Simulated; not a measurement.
**Molecular dynamics of CH₇ClSi (part 1 of 3)**

System: CH₇ClSi.
Method: RKS B3LYP/6-31G*.

It belongs to a series of runs on one base structure; here: dynamics from the highest image of the converged band. Figures and captions count atoms from 1; the log counts them from 0 in places.

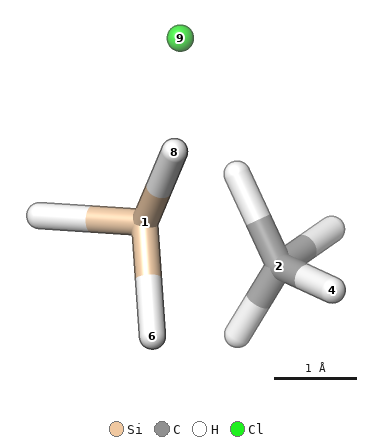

*The starting structure (stick view, seen at a tilt; atoms are numbered from 1 in the order of the input).*

**Input**
```yaml
crystal:
  periodic: [false, false, false]
  atoms:
    - { symbol: Si, position_ang: [-0.222374, 0.166853, 0.039779] }
    - { symbol: C, position_ang: [0.00193, -0.025688, 2.187089] }
    - { symbol: H, position_ang: [-0.615389, -0.126142, 3.091916] }
    - { symbol: H, position_ang: [0.630417, -0.916054, 2.125463] }
    - { symbol: H, position_ang: [0.58344, 0.892119, 2.293382] }
    - { symbol: H, position_ang: [1.271792, 0.202982, -0.001856] }
    - { symbol: H, position_ang: [-0.671906, 1.496841, -0.396126] }
    - { symbol: H, position_ang: [-0.616979, -1.078134, -0.633877] }
    - { symbol: Cl, position_ang: [-2.77712, 0.036039, 0.907806] }
    - { symbol: H, position_ang: [-1.108212, 0.002284, 1.630822] }
basis:
  gaussian: { orbitals: "6-31G*" }
hamiltonian:
  xc: b3lyp
md:
  timestep: 0.5
  n_steps: 200
  ensemble: nve
  temperature: 100.0
  initial_velocities: maxwell_boltzmann
  seed: 5141
```

Command:
```bash
dft run input.yaml --threads 1 --pin off --max-ram 2048MiB --backend cpu --events-out ev --progress --plain --runs-dir out
```

**Log**
```
Engine: dft, aarch64-unknown-linux-gnu
Functional definition: B3LYP
  parameter a0 = 0.2
  parameter ax = 0.72
  parameter ac = 0.81
  exchange = (1 - a0 - ax)*slater_x + ax*b88_x + a0*exact_x
  correlation = (1 - ac)*vwn_rpa_c + ac*lyp_c
763 factors; integrals over basis functions are off by at most 7.7e-4 eV
mean field evaluation 1: about -21546.5798 eV, gradient 3.6e1 eV
mean field evaluation 2: about -21545.9710 eV, gradient 3.8e1 eV
mean field evaluation 4: about -21549.6968 eV, gradient 1.2e0 eV
mean field evaluation 8: about -21549.7092 eV, gradient 5.9e-3 eV
mean field -21549.70920909 eV, -791.9372065165 hartree, gradient 1.4e-5 eV, S^2 0.000000; 0 other end points of the search recorded, 0 dependent functions left out
the calculation of the forces begins
reference -21549.70944091 eV, -791.9372150356 hartree; 22, 22 occupied and 45, 45 virtual orbitals, 763 factors
md step     0: t =     0.00 fs  T =   100.0 K  F+E_penalty+E_count = -21549.70920909 eV  E_kin = 0.103408 eV  conserved = -21549.60580109 eV  (24 SCF iters)
these checks for a lower state are left out or cut short: starts, cluster_reference, orbital_swaps, neighbouring_geometries, increment
763 factors; integrals over basis functions are off by at most 7.7e-4 eV
mean field evaluation 16: about -21549.7065 eV, gradient 4.0e-1 eV
mean field -21549.70709228 eV, -791.9371287251 hartree, gradient 1.1e-5 eV, S^2 0.000000; 0 other end points of the search recorded, 0 dependent functions left out
the calculation of the forces begins
reference -21549.70732411 eV, -791.9371372448 hartree; 22, 22 occupied and 45, 45 virtual orbitals, 763 factors
md step     1: t =     0.50 fs  T =    98.0 K  F+E_penalty+E_count = -21549.70709228 eV  E_kin = 0.101318 eV  conserved = -21549.60577449 eV  (23 SCF iters)
[... from here on the SCF iterations and repeated set-up lines of each step are left out, up to the last step ...]
md step     2: t =     1.00 fs  T =    92.4 K  F+E_penalty+E_count = -21549.70122329 eV  E_kin = 0.095535 eV  conserved = -21549.60568784 eV  (23 SCF iters)
md step     3: t =     1.50 fs  T =    84.5 K  F+E_penalty+E_count = -21549.69297866 eV  E_kin = 0.087413 eV  conserved = -21549.60556612 eV  (23 SCF iters)
md step     4: t =     2.00 fs  T =    76.2 K  F+E_penalty+E_count = -21549.68427060 eV  E_kin = 0.078821 eV  conserved = -21549.60544938 eV  (23 SCF iters)
md step     5: t =     2.50 fs  T =    69.2 K  F+E_penalty+E_count = -21549.67692541 eV  E_kin = 0.071548 eV  conserved = -21549.60537723 eV  (23 SCF iters)
md step     6: t =     3.00 fs  T =    64.5 K  F+E_penalty+E_count = -21549.67207761 eV  E_kin = 0.066708 eV  conserved = -21549.60536981 eV  (23 SCF iters)
md step     7: t =     3.50 fs  T =    62.3 K  F+E_penalty+E_count = -21549.66985443 eV  E_kin = 0.064434 eV  conserved = -21549.60541994 eV  (22 SCF iters)
md step     8: t =     4.00 fs  T =    61.9 K  F+E_penalty+E_count = -21549.66948198 eV  E_kin = 0.063983 eV  conserved = -21549.60549872 eV  (23 SCF iters)
md step     9: t =     4.50 fs  T =    62.0 K  F+E_penalty+E_count = -21549.66972638 eV  E_kin = 0.064155 eV  conserved = -21549.60557138 eV  (23 SCF iters)
md step    10: t =     5.00 fs  T =    61.7 K  F+E_penalty+E_count = -21549.66942860 eV  E_kin = 0.063815 eV  conserved = -21549.60561312 eV  (23 SCF iters)
md step    11: t =     5.50 fs  T =    60.2 K  F+E_penalty+E_count = -21549.66789532 eV  E_kin = 0.062279 eV  conserved = -21549.60561679 eV  (22 SCF iters)
md step    12: t =     6.00 fs  T =    57.5 K  F+E_penalty+E_count = -21549.66503151 eV  E_kin = 0.059443 eV  conserved = -21549.60558893 eV  (23 SCF iters)
md step    13: t =     6.50 fs  T =    53.9 K  F+E_penalty+E_count = -21549.66124684 eV  E_kin = 0.055703 eV  conserved = -21549.60554408 eV  (23 SCF iters)
md step    14: t =     7.00 fs  T =    50.0 K  F+E_penalty+E_count = -21549.65723335 eV  E_kin = 0.051736 eV  conserved = -21549.60549783 eV  (23 SCF iters)
md step    15: t =     7.50 fs  T =    46.7 K  F+E_penalty+E_count = -21549.65372001 eV  E_kin = 0.048258 eV  conserved = -21549.60546232 eV  (23 SCF iters)
md step    16: t =     8.00 fs  T =    44.3 K  F+E_penalty+E_count = -21549.65127381 eV  E_kin = 0.045829 eV  conserved = -21549.60544489 eV  (23 SCF iters)
md step    17: t =     8.50 fs  T =    43.3 K  F+E_penalty+E_count = -21549.65017751 eV  E_kin = 0.044729 eV  conserved = -21549.60544823 eV  (23 SCF iters)
md step    18: t =     9.00 fs  T =    43.4 K  F+E_penalty+E_count = -21549.65038929 eV  E_kin = 0.044920 eV  conserved = -21549.60546911 eV  (23 SCF iters)
md step    19: t =     9.50 fs  T =    44.6 K  F+E_penalty+E_count = -21549.65158834 eV  E_kin = 0.046088 eV  conserved = -21549.60550037 eV  (23 SCF iters)
md step    20: t =    10.00 fs  T =    46.2 K  F+E_penalty+E_count = -21549.65329590 eV  E_kin = 0.047765 eV  conserved = -21549.60553053 eV  (25 SCF iters)
md step    21: t =    10.50 fs  T =    47.9 K  F+E_penalty+E_count = -21549.65506029 eV  E_kin = 0.049514 eV  conserved = -21549.60554621 eV  (24 SCF iters)
md step    22: t =    11.00 fs  T =    49.4 K  F+E_penalty+E_count = -21549.65666346 eV  E_kin = 0.051126 eV  conserved = -21549.60553734 eV  (23 SCF iters)
md step    23: t =    11.50 fs  T =    51.0 K  F+E_penalty+E_count = -21549.65827175 eV  E_kin = 0.052769 eV  conserved = -21549.60550302 eV  (24 SCF iters)
md step    24: t =    12.00 fs  T =    53.2 K  F+E_penalty+E_count = -21549.66043896 eV  E_kin = 0.054983 eV  conserved = -21549.60545548 eV  (23 SCF iters)
md step    25: t =    12.50 fs  T =    56.6 K  F+E_penalty+E_count = -21549.66390789 eV  E_kin = 0.058490 eV  conserved = -21549.60541802 eV  (24 SCF iters)
md step    26: t =    13.00 fs  T =    61.7 K  F+E_penalty+E_count = -21549.66925386 eV  E_kin = 0.063841 eV  conserved = -21549.60541290 eV  (23 SCF iters)
md step    27: t =    13.50 fs  T =    68.7 K  F+E_penalty+E_count = -21549.67653966 eV  E_kin = 0.071090 eV  conserved = -21549.60544950 eV  (23 SCF iters)
md step    28: t =    14.00 fs  T =    77.0 K  F+E_penalty+E_count = -21549.68517940 eV  E_kin = 0.079663 eV  conserved = -21549.60551604 eV  (23 SCF iters)
md step    29: t =    14.50 fs  T =    85.6 K  F+E_penalty+E_count = -21549.69412397 eV  E_kin = 0.088540 eV  conserved = -21549.60558390 eV  (23 SCF iters)
md step    30: t =    15.00 fs  T =    93.5 K  F+E_penalty+E_count = -21549.70229792 eV  E_kin = 0.096676 eV  conserved = -21549.60562216 eV  (22 SCF iters)
md step    31: t =    15.50 fs  T =   100.1 K  F+E_penalty+E_count = -21549.70907697 eV  E_kin = 0.103465 eV  conserved = -21549.60561152 eV  (28 SCF iters)
md step    32: t =    16.00 fs  T =   105.4 K  F+E_penalty+E_count = -21549.71459366 eV  E_kin = 0.109043 eV  conserved = -21549.60555056 eV  (25 SCF iters)
md step    33: t =    16.50 fs  T =   110.5 K  F+E_penalty+E_count = -21549.71976880 eV  E_kin = 0.114315 eV  conserved = -21549.60545374 eV  (25 SCF iters)
md step    34: t =    17.00 fs  T =   116.8 K  F+E_penalty+E_count = -21549.72609833 eV  E_kin = 0.120755 eV  conserved = -21549.60534301 eV  (25 SCF iters)
md step    35: t =    17.50 fs  T =   125.8 K  F+E_penalty+E_count = -21549.73531072 eV  E_kin = 0.130070 eV  conserved = -21549.60524108 eV  (25 SCF iters)
md step    36: t =    18.00 fs  T =   139.1 K  F+E_penalty+E_count = -21549.74901241 eV  E_kin = 0.143847 eV  conserved = -21549.60516537 eV  (25 SCF iters)
md step    37: t =    18.50 fs  T =   157.9 K  F+E_penalty+E_count = -21549.76840989 eV  E_kin = 0.163284 eV  conserved = -21549.60512574 eV  (25 SCF iters)
md step    38: t =    19.00 fs  T =   182.8 K  F+E_penalty+E_count = -21549.79414843 eV  E_kin = 0.189022 eV  conserved = -21549.60512643 eV  (25 SCF iters)
md step    39: t =    19.50 fs  T =   213.8 K  F+E_penalty+E_count = -21549.82626207 eV  E_kin = 0.221096 eV  conserved = -21549.60516568 eV  (25 SCF iters)
md step    40: t =    20.00 fs  T =   250.4 K  F+E_penalty+E_count = -21549.86421433 eV  E_kin = 0.258973 eV  conserved = -21549.60524094 eV  (24 SCF iters)
md step    41: t =    20.50 fs  T =   291.7 K  F+E_penalty+E_count = -21549.90697226 eV  E_kin = 0.301619 eV  conserved = -21549.60535306 eV  (25 SCF iters)
md step    42: t =    21.00 fs  T =   336.1 K  F+E_penalty+E_count = -21549.95304200 eV  E_kin = 0.347530 eV  conserved = -21549.60551206 eV  (25 SCF iters)
md step    43: t =    21.50 fs  T =   381.6 K  F+E_penalty+E_count = -21550.00037830 eV  E_kin = 0.394636 eV  conserved = -21549.60574191 eV  (25 SCF iters)
md step    44: t =    22.00 fs  T =   425.5 K  F+E_penalty+E_count = -21550.04610568 eV  E_kin = 0.440029 eV  conserved = -21549.60607656 eV  (25 SCF iters)
md step    45: t =    22.50 fs  T =   463.8 K  F+E_penalty+E_count = -21550.08611962 eV  E_kin = 0.479584 eV  conserved = -21549.60653531 eV  (24 SCF iters)
md step    46: t =    23.00 fs  T =   491.1 K  F+E_penalty+E_count = -21550.11494322 eV  E_kin = 0.507875 eV  conserved = -21549.60706841 eV  (24 SCF iters)
md step    47: t =    23.50 fs  T =   502.0 K  F+E_penalty+E_count = -21550.12663085 eV  E_kin = 0.519145 eV  conserved = -21549.60748565 eV  (24 SCF iters)
md step    48: t =    24.00 fs  T =   493.4 K  F+E_penalty+E_count = -21550.11764437 eV  E_kin = 0.510193 eV  conserved = -21549.60745101 eV  (24 SCF iters)
md step    49: t =    24.50 fs  T =   468.9 K  F+E_penalty+E_count = -21550.09158909 eV  E_kin = 0.484927 eV  conserved = -21549.60666235 eV  (24 SCF iters)
md step    50: t =    25.00 fs  T =   442.6 K  F+E_penalty+E_count = -21550.06296967 eV  E_kin = 0.457725 eV  conserved = -21549.60524420 eV  (24 SCF iters)
md step    51: t =    25.50 fs  T =   435.7 K  F+E_penalty+E_count = -21550.05452614 eV  E_kin = 0.450547 eV  conserved = -21549.60397964 eV  (23 SCF iters)
md step    52: t =    26.00 fs  T =   465.8 K  F+E_penalty+E_count = -21550.08547796 eV  E_kin = 0.481631 eV  conserved = -21549.60384732 eV  (23 SCF iters)
md step    53: t =    26.50 fs  T =   534.3 K  F+E_penalty+E_count = -21550.15763844 eV  E_kin = 0.552555 eV  conserved = -21549.60508343 eV  (23 SCF iters)
md step    54: t =    27.00 fs  T =   624.1 K  F+E_penalty+E_count = -21550.25225754 eV  E_kin = 0.645356 eV  conserved = -21549.60690200 eV  (23 SCF iters)
md step    55: t =    27.50 fs  T =   708.9 K  F+E_penalty+E_count = -21550.34131361 eV  E_kin = 0.733054 eV  conserved = -21549.60825953 eV  (23 SCF iters)
md step    56: t =    28.00 fs  T =   768.0 K  F+E_penalty+E_count = -21550.40282726 eV  E_kin = 0.794157 eV  conserved = -21549.60867031 eV  (24 SCF iters)
md step    57: t =    28.50 fs  T =   793.4 K  F+E_penalty+E_count = -21550.42867438 eV  E_kin = 0.820396 eV  conserved = -21549.60827861 eV  (24 SCF iters)
md step    58: t =    29.00 fs  T =   788.8 K  F+E_penalty+E_count = -21550.42318573 eV  E_kin = 0.815705 eV  conserved = -21549.60748086 eV  (24 SCF iters)
md step    59: t =    29.50 fs  T =   764.9 K  F+E_penalty+E_count = -21550.39755293 eV  E_kin = 0.790939 eV  conserved = -21549.60661412 eV  (24 SCF iters)
md step    60: t =    30.00 fs  T =   733.8 K  F+E_penalty+E_count = -21550.36467622 eV  E_kin = 0.758811 eV  conserved = -21549.60586534 eV  (24 SCF iters)
md step    61: t =    30.50 fs  T =   706.7 K  F+E_penalty+E_count = -21550.33607855 eV  E_kin = 0.730774 eV  conserved = -21549.60530494 eV  (24 SCF iters)
md step    62: t =    31.00 fs  T =   692.0 K  F+E_penalty+E_count = -21550.32055884 eV  E_kin = 0.715610 eV  conserved = -21549.60494924 eV  (24 SCF iters)
md step    63: t =    31.50 fs  T =   695.3 K  F+E_penalty+E_count = -21550.32376858 eV  E_kin = 0.718972 eV  conserved = -21549.60479613 eV  (25 SCF iters)
md step    64: t =    32.00 fs  T =   718.8 K  F+E_penalty+E_count = -21550.34817372 eV  E_kin = 0.743340 eV  conserved = -21549.60483421 eV  (24 SCF iters)
md step    65: t =    32.50 fs  T =   762.2 K  F+E_penalty+E_count = -21550.39320340 eV  E_kin = 0.788156 eV  conserved = -21549.60504781 eV  (24 SCF iters)
md step    66: t =    33.00 fs  T =   822.0 K  F+E_penalty+E_count = -21550.45548467 eV  E_kin = 0.850057 eV  conserved = -21549.60542741 eV  (24 SCF iters)
md step    67: t =    33.50 fs  T =   892.6 K  F+E_penalty+E_count = -21550.52900191 eV  E_kin = 0.923021 eV  conserved = -21549.60598077 eV  (24 SCF iters)
md step    68: t =    34.00 fs  T =   965.4 K  F+E_penalty+E_count = -21550.60506698 eV  E_kin = 0.998350 eV  conserved = -21549.60671746 eV  (23 SCF iters)
md step    69: t =    34.50 fs  T =  1029.7 K  F+E_penalty+E_count = -21550.67238619 eV  E_kin = 1.064801 eV  conserved = -21549.60758495 eV  (22 SCF iters)
md step    70: t =    35.00 fs  T =  1073.2 K  F+E_penalty+E_count = -21550.71816211 eV  E_kin = 1.109790 eV  conserved = -21549.60837216 eV  (23 SCF iters)
md step    71: t =    35.50 fs  T =  1085.8 K  F+E_penalty+E_count = -21550.73151530 eV  E_kin = 1.122843 eV  conserved = -21549.60867196 eV  (23 SCF iters)
md step    72: t =    36.00 fs  T =  1065.2 K  F+E_penalty+E_count = -21550.70957329 eV  E_kin = 1.101544 eV  conserved = -21549.60802905 eV  (22 SCF iters)
md step    73: t =    36.50 fs  T =  1022.5 K  F+E_penalty+E_count = -21550.66373545 eV  E_kin = 1.057368 eV  conserved = -21549.60636737 eV  (22 SCF iters)
md step    74: t =    37.00 fs  T =   982.0 K  F+E_penalty+E_count = -21550.61991544 eV  E_kin = 1.015497 eV  conserved = -21549.60441839 eV  (22 SCF iters)
md step    75: t =    37.50 fs  T =   970.8 K  F+E_penalty+E_count = -21550.60732777 eV  E_kin = 1.003887 eV  conserved = -21549.60344032 eV  (22 SCF iters)
md step    76: t =    38.00 fs  T =  1002.2 K  F+E_penalty+E_count = -21550.64046193 eV  E_kin = 1.036338 eV  conserved = -21549.60412369 eV  (23 SCF iters)
md step    77: t =    38.50 fs  T =  1067.2 K  F+E_penalty+E_count = -21550.70941269 eV  E_kin = 1.103526 eV  conserved = -21549.60588675 eV  (21 SCF iters)
md step    78: t =    39.00 fs  T =  1141.6 K  F+E_penalty+E_count = -21550.78798124 eV  E_kin = 1.180465 eV  conserved = -21549.60751641 eV  (23 SCF iters)
md step    79: t =    39.50 fs  T =  1201.8 K  F+E_penalty+E_count = -21550.85100590 eV  E_kin = 1.242751 eV  conserved = -21549.60825525 eV  (23 SCF iters)
md step    80: t =    40.00 fs  T =  1235.7 K  F+E_penalty+E_count = -21550.88591301 eV  E_kin = 1.277801 eV  conserved = -21549.60811233 eV  (25 SCF iters)
md step    81: t =    40.50 fs  T =  1243.5 K  F+E_penalty+E_count = -21550.89339719 eV  E_kin = 1.285910 eV  conserved = -21549.60748705 eV  (25 SCF iters)
md step    82: t =    41.00 fs  T =  1233.2 K  F+E_penalty+E_count = -21550.88198880 eV  E_kin = 1.275230 eV  conserved = -21549.60675860 eV  (25 SCF iters)
md step    83: t =    41.50 fs  T =  1214.9 K  F+E_penalty+E_count = -21550.86239498 eV  E_kin = 1.256255 eV  conserved = -21549.60613993 eV  (24 SCF iters)
md step    84: t =    42.00 fs  T =  1197.6 K  F+E_penalty+E_count = -21550.84410860 eV  E_kin = 1.238415 eV  conserved = -21549.60569383 eV  (26 SCF iters)
md step    85: t =    42.50 fs  T =  1188.3 K  F+E_penalty+E_count = -21550.83421326 eV  E_kin = 1.228808 eV  conserved = -21549.60540536 eV  (27 SCF iters)
md step    86: t =    43.00 fs  T =  1191.6 K  F+E_penalty+E_count = -21550.83742211 eV  E_kin = 1.232183 eV  conserved = -21549.60523920 eV  (26 SCF iters)
md step    87: t =    43.50 fs  T =  1210.1 K  F+E_penalty+E_count = -21550.85648331 eV  E_kin = 1.251307 eV  conserved = -21549.60517603 eV  (27 SCF iters)
md step    88: t =    44.00 fs  T =  1244.8 K  F+E_penalty+E_count = -21550.89241003 eV  E_kin = 1.287186 eV  conserved = -21549.60522445 eV  (26 SCF iters)
md step    89: t =    44.50 fs  T =  1294.8 K  F+E_penalty+E_count = -21550.94432360 eV  E_kin = 1.338905 eV  conserved = -21549.60541890 eV  (25 SCF iters)
md step    90: t =    45.00 fs  T =  1356.9 K  F+E_penalty+E_count = -21551.00895296 eV  E_kin = 1.403153 eV  conserved = -21549.60580031 eV  (23 SCF iters)
```

Timing: the B3LYP/6-31G* dynamics run behind this (10 atoms in its input) took 7.5 min of wall time on one thread of Arm Neoverse V2, with a peak memory of 0.13 GiB. The host was shared, so the time is rough. The program was a development build.
